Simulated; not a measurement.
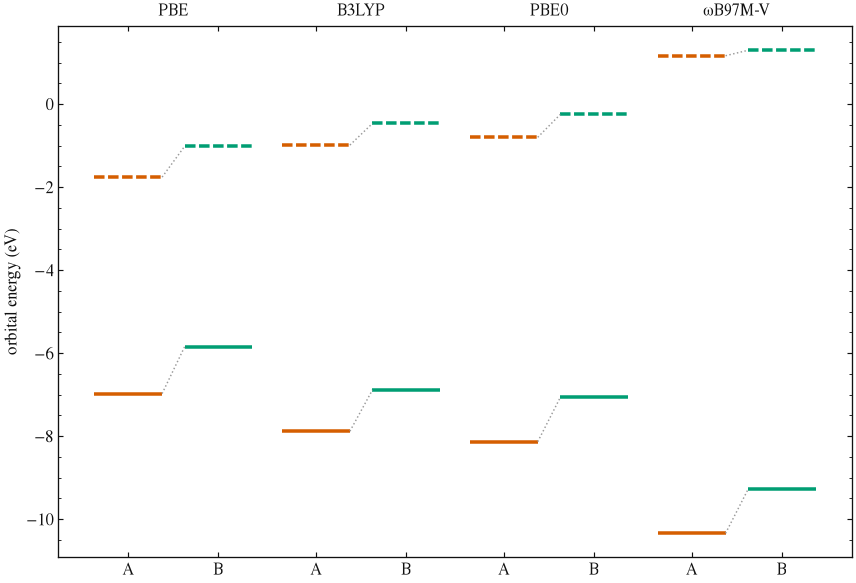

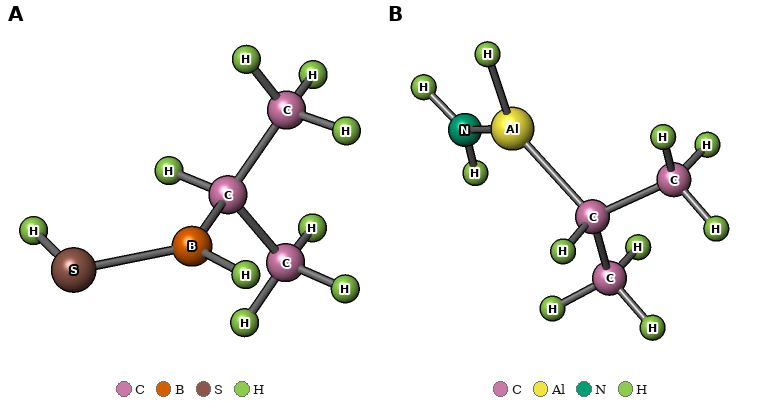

One change: A, C₃H₉BS (SMILES CC(C)BS), becomes B, C₃H₁₀AlN (SMILES C[CH](C)[AlH][NH2]). BH₂S (bound through B) on C is replaced by AlNH₃ (bound through Al). HOMO (solid) and LUMO (dashed) computed in def2-TZVPP at PBE0-D4/def2-TZVP geometries, both minima by their frequencies, gas phase. Empty levels above zero depend strongly on the basis.

### What does the change do to HOMO and LUMO?

PBE: the HOMO rises by 1.13 eV, the LUMO rises by 0.74 eV, and the separation goes from 5.21 to 4.83 eV. B3LYP: the HOMO rises by 1.00 eV, the LUMO rises by 0.52 eV, and the separation goes from 6.89 to 6.42 eV. PBE0: the HOMO rises by 1.07 eV, the LUMO rises by 0.55 eV, and the separation goes from 7.33 to 6.82 eV. ωB97M-V: the HOMO rises by 1.06 eV, the LUMO rises by 0.13 eV, and the separation goes from 11.50 to 10.57 eV.

### Do the functionals agree on the effect?

They agree on the direction for both levels; the HOMO shift lies between 1.00 and 1.13 eV and the LUMO shift between 0.13 and 0.74 eV, while the separations themselves differ by up to 6.3 eV between functionals.

Known limits of this run: one conformer of each flexible molecule.
